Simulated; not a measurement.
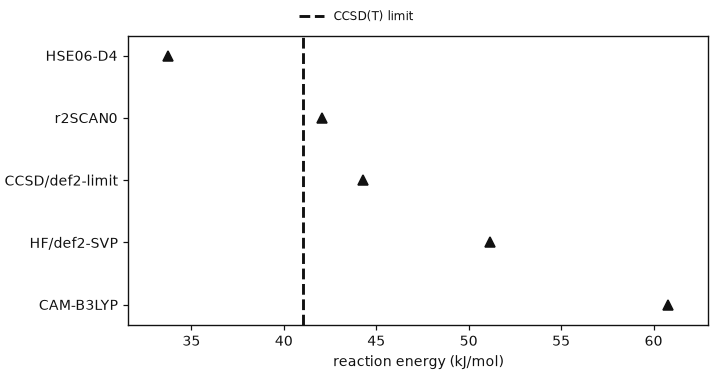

Electronic reaction energy of SiClF (F[Si]Cl) [singlet] + HBr (Br) → SiBrCl (Cl[Si]Br) [singlet] + HF (F) (SMILES in brackets) at several levels (functionals in def2-TZVPP unless a basis is named), isolated molecules at PBE0-D4 triple-zeta geometries, minima by their frequencies, no zero-point or thermal terms. The line is frozen-core CCSD(T) at the basis limit (MP2 extrapolated from triple and quadruple zeta, plus CCSD(T) less MP2 in a smaller set). No dispersion term is added to r2SCAN0 and CAM-B3LYP. The distance of HF/def2-SVP to the limit includes basis error. The limit lies 6.5 kJ/mol from CCSD(T)/def2-TZVPP, so the line itself is uncertain by a part of that.

What range do the values span, the line included?

From 33.8 kJ/mol (HSE06-D4) to 60.8 kJ/mol (CAM-B3LYP).

Which level comes closest to the line (CCSD(T) limit), and which misses most?

Closest r2SCAN0 (42.1 kJ/mol), against 41.0 kJ/mol; farthest CAM-B3LYP (60.8 kJ/mol).

Note: no scalar relativity up to krypton; outer-core shells are correlated without core-valence functions, which makes the correlated values less sure.
